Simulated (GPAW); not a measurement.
# 1T-TiSe2 monolayer: work function by functional and basis, part 3 of 3

Aim: the work function of both faces of 1T-TiSe2 monolayer, and its spread over functionals and bases.

GPAW 26.7.0; GPAW, PAW setups; layer in a repeated cell with vacuum, relaxation of atoms and in-plane cell (the session's first sound run).

So far, upper work function (eV): step 3 (plane waves, PBE) 5.38; step 6 (LDA) 5.67; step 7 (GPAW, PAW setups) 5.68; step 8 (revPBE) 5.28; step 9 (mode fd, grid spacing 0.18 Å, PBE, GPAW) 5.38.

### Step 10. Atomic orbitals: mode = "lcao"

Level of this step: GPAW, PAW setups; slab in vacuum (GPAW).

Atom-centred orbitals end a few angstrom from the surface, which tests how much the density's tail matters.

Input file run.py:

```python
import json
import numpy as np
from ase import Atoms
from gpaw import GPAW

slab = Atoms(
    ['Se', 'Ti', 'Se'],
    positions=[
        [1.76850, 1.02105, 8.00000],
        [0.00000, -0.00000, 9.55168],
        [-0.00000, 2.04209, 11.10336]],
    cell=[[3.53701, -0.0, 0.0], [-1.7685, 3.06314, 0.0], [0.0, 0.0, 19.1034]],
    pbc=[True, True, False])

slab.calc = GPAW(mode='lcao', basis='dzp', h=0.18, xc='PBE', kpts={'size': (9, 9, 1), 'gamma': True},
                 occupations={'name': 'fermi-dirac', 'width': 0.05}, nbands='120%',
                 convergence={'density': 1e-05}, maxiter=200,
                 poissonsolver={'dipolelayer': 'xy'},
                 symmetry={'tolerance': 1e-3}, txt='slab.txt')
result = {}
energy = slab.get_potential_energy()
fermi = slab.calc.get_fermi_level()
v = slab.calc.get_electrostatic_potential().mean((0, 1)) - fermi
n = slab.calc.get_pseudo_density().mean((0, 1))
L = slab.cell[2, 2]
z = np.arange(len(v)) * L / len(v)
low, high = slab.positions[:, 2].min(), slab.positions[:, 2].max()
below, above = np.interp([low - 5.8, high + 5.8], z, v)
slopes = [np.interp(x, z, np.gradient(v, z)) for x in (low - 5.8, high + 5.8)]
eps = np.array([[slab.calc.get_eigenvalues(k, s) for k in range(len(slab.calc.get_ibz_k_points()))]
                for s in range(slab.calc.get_number_of_spins())]) - fermi
top, bottom = eps[eps < 0].max(), eps[eps > 0].min()
dipole = slab.get_dipole_moment()[2]
print(f'energy {energy:.4f} eV, Fermi level {fermi:.4f} eV, dipole {dipole:.5f} e A')
print(f'potential 5.8 A off the faces, from the Fermi level: lower {below:.4f} eV, upper {above:.4f} eV')
print(f'slope of the potential there: lower {slopes[0]:.5f}, upper {slopes[1]:.5f} eV/A')
print(f'nearest levels on the mesh: {top:.4f} and {bottom:.4f} eV')
print('magnetic moment', round(slab.get_magnetic_moment(), 3))
result.update(energy=energy, fermi=fermi, dipole=dipole, below=below, above=above, slopes=slopes, edges=[top, bottom],
              z=z.tolist(), v=v.tolist(), n=n.tolist(), positions=slab.positions.tolist(),
              forces=slab.get_forces(apply_constraint=False).tolist(), moments=slab.get_magnetic_moments().tolist())
json.dump(result, open('result.json', 'w'))
```

Started as:

```bash
$ OMP_NUM_THREADS=1 OPENBLAS_NUM_THREADS=1 python run.py
```

Output:

```text
energy -16.4523 eV, Fermi level -5.3273 eV, dipole -0.00042 e A
potential 5.8 A off the faces, from the Fermi level: lower 5.3238 eV, upper 5.3308 eV
slope of the potential there: lower 0.00000, upper 0.00000 eV/A
nearest levels on the mesh: -0.1920 and 0.0370 eV
magnetic moment 0.0
```

Elapsed: 35 s, on 1 thread of Arm Neoverse V2, shared host; peak memory 0.24 GiB.

This step gave:

```
levels nearest the Fermi level on the mesh : -0.1920, 0.03699 eV from the Fermi level
upper work function                        : 5.331 eV
lower work function                        : 5.324 eV
```

The upper face's work function is 5.331 eV, against 5.383 eV in the first plane-wave PBE run at this geometry.

### Step 11. Cost and result by level

Times are for 1 thread of Arm Neoverse V2, shared host. The series side by side:

```
no.         run  upper work function (eV)  lower work function (eV)  time  memory (GiB)
  1          pw                     5.383                     5.376  18 s          0.19
  2  optPBE vdW                     5.572                     5.565  28 s          0.34
  3        RPBE                     5.275                     5.268  18 s          0.19
  4         LDA                     5.671                     5.664  17 s          0.18
  5     vdW DF2                     5.681                     5.674  29 s          0.34
  6      revPBE                     5.279                     5.272  18 s          0.19
  7          fd                     5.384                     5.377  42 s          0.34
  8        lcao                     5.331                     5.324  35 s          0.24
```

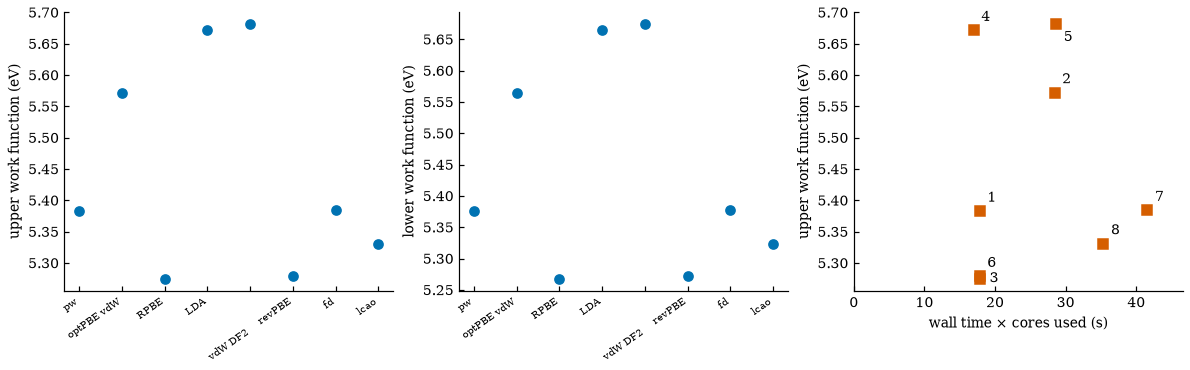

The series as plots; the last panel sets the first result against cost, with the runs numbered as in the table.

### Step 12. Side by side

Results and costs are gathered.

This step: comparison of work functions, dipole and cost (GPAW 26.7.0).

Ladder, by row:

```
      step  code  work function, upper (eV)  work function, lower (eV)  dipole (e Å)  wall time (s)  peak memory (GiB)  threads
        pw  GPAW                      5.383                      5.376      -2.76e-4          17.83               0.19        1
optPBE-vdW  GPAW                      5.572                      5.565      -2.76e-4          28.43               0.34        1
      RPBE  GPAW                      5.275                      5.268      -2.76e-4          17.93               0.19        1
       LDA  GPAW                      5.671                      5.664      -2.74e-4          16.97               0.18        1
   vdW-DF2  GPAW                      5.681                      5.674      -2.76e-4          28.65               0.34        1
    revPBE  GPAW                      5.279                      5.272      -2.76e-4          17.82               0.19        1
        fd  GPAW                      5.384                      5.377      -4.17e-4          41.57               0.34        1
      lcao  GPAW                      5.331                      5.324      -4.17e-4          35.34               0.24        1
```

### Step 13. A changed run

One more run, with changed settings.

This step: GPAW, PAW setups; slab in vacuum (GPAW 26.7.0).

run.py: that of step 10 with these lines changed.

```diff
@@ -3,3 +3,3 @@
 from ase import Atoms
-from gpaw import GPAW
+from gpaw import GPAW, PW
 
@@ -12,7 +12,7 @@
     cell=[[3.53701, -0.0, 0.0], [-1.7685, 3.06314, 0.0], [0.0, 0.0, 19.1034]],
-    pbc=[True, True, False])
+    pbc=[True, True, True])
 
-slab.calc = GPAW(mode='lcao', basis='dzp', h=0.18, xc='PBE', kpts={'size': (9, 9, 1), 'gamma': True},
-                 occupations={'name': 'fermi-dirac', 'width': 0.05}, nbands='120%',
-                 convergence={'density': 1e-05}, maxiter=200,
+slab.calc = GPAW(mode=PW(400), xc='PBE', kpts={'size': (9, 9, 1), 'gamma': True},
+                 occupations={'name': 'fermi-dirac', 'width': 0.05}, nbands='160%',
+                 convergence={'density': 1e-05}, maxiter=75,
                  poissonsolver={'dipolelayer': 'xy'},
```

Output:

```text
AssertionError
```

Wall time 0.76 s (1 thread); peak memory 0.13 GiB.

The program refused the input before any cycle.

The fault put into the input: a dipole layer in a cell that repeats along the normal (pbc_z = true).

### Step 14. Results

| Quantity | Value |
| --- | --- |
| work function, upper and lower face | 5.383 and 5.376 eV |
| dipole along the normal | -2.8e-4 e Å, near the numerical noise |

**Reading.** With plane waves and PBE the work function is 5.38 eV on the upper face and 5.38 eV on the lower. Over the sound runs of the table the upper face's work function spans 5.275 (RPBE) to 5.681 eV (vdW-DF2). The small printed dipole stands for a step of 4.6 meV from the lower to the upper face, and the probes find 7.1 meV; values this small are near the numerical noise of both. The runs had no spin polarisation, so a magnetic state, which thin layers of d-metal atoms can have, wasn't tested. The layer's cell and atoms come from the relaxation; spin-orbit coupling and temperature are left out.

[Logs are printed without paths, hosts, clocks, repeated set-up lines and the standing remarks that a program may print on its own settings, such as how far it seeks lower states.]

[Hosts, paths, dates, database ids (printed as entryN), source tags and the programs' standing remarks are cut or masked in the printed files.]
